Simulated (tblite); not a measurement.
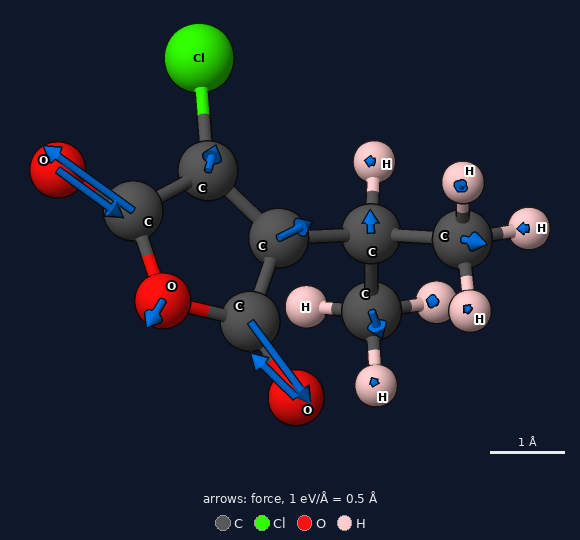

Starting geometry of C7H7ClO3 with the computed forces as blue arrows. A ball-and-stick model, seen at a tilt.

These are results of GFN2-xTB geometry optimisation, gas phase in tblite, not measurements. 

Question: What follows when this structure is relaxed?

Answer: It isn't relaxed: the largest force vector, on a C atom, is 3.16 eV/Å. The final displacements follow the starting forces only in part (cosine between the two patterns 0.30). The energy falls by 0.208 eV in 45 geometry steps. The largest move after the best rigid fit is that of an H atom, 0.10 Å. Largest moves by element: H 0.10 Å, O 0.07 Å, Cl 0.06 Å, C 0.06 Å. Among the contacts that change: C–C 1.449 → 1.487 Å, C–C 1.465 → 1.495 Å, C–O 1.218 → 1.190 Å, C–O 1.339 → 1.366 Å. Bond angles that change, for instance: C–C–O 125.6° → 129.9°, C–C–H 105.8° → 109.3°, O–C–O 125.4° → 122.2°.

Cost: the GFN2-xTB geometry optimisation behind this (18 atoms in its input) took 0.5 s of wall time on 2 threads of AMD EPYC 9R14, with a peak memory of 0.18 GiB. The host was shared with other jobs, which can slow a run.
